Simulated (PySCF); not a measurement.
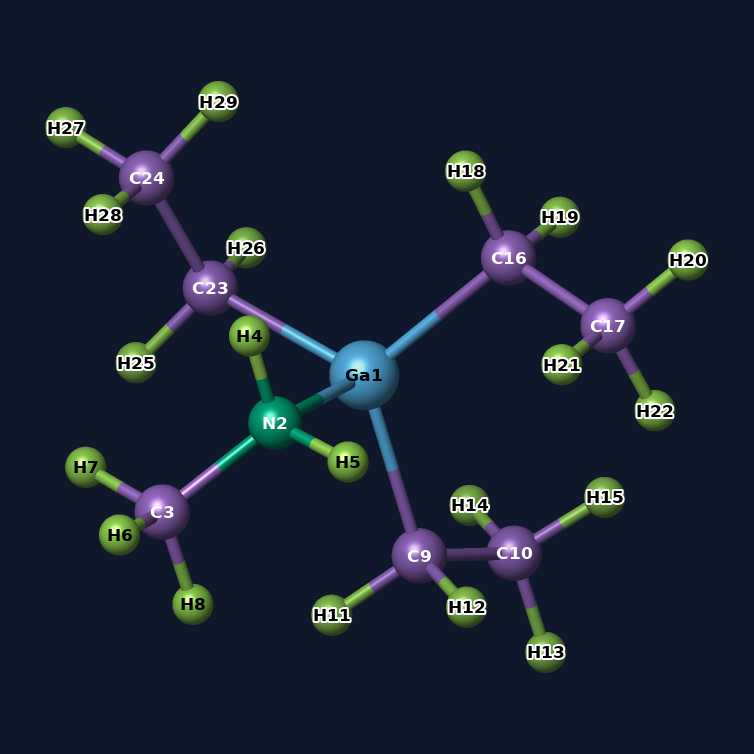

The atoms are numbered. The geometry was computed by an optimisation with PBE0-D3(BJ)/def2-SVP. No frequency run is at hand to confirm it as a minimum.

Which atoms are bonded, and how long are the bonds? Leave out bonds to hydrogen.

```csv
bond,length (Å)
Ga1–N2,2.163
Ga1–C9,2.005
Ga1–C16,2.006
Ga1–C23,2.003
N2–C3,1.460
C9–C10,1.528
C16–C17,1.527
C23–C24,1.527
```

The PBE0-D3(BJ)/def2-SVP geometry optimisation behind this took 7.2 min (wall time) on 2 threads of Intel Xeon Platinum 8259CL. Shared host.
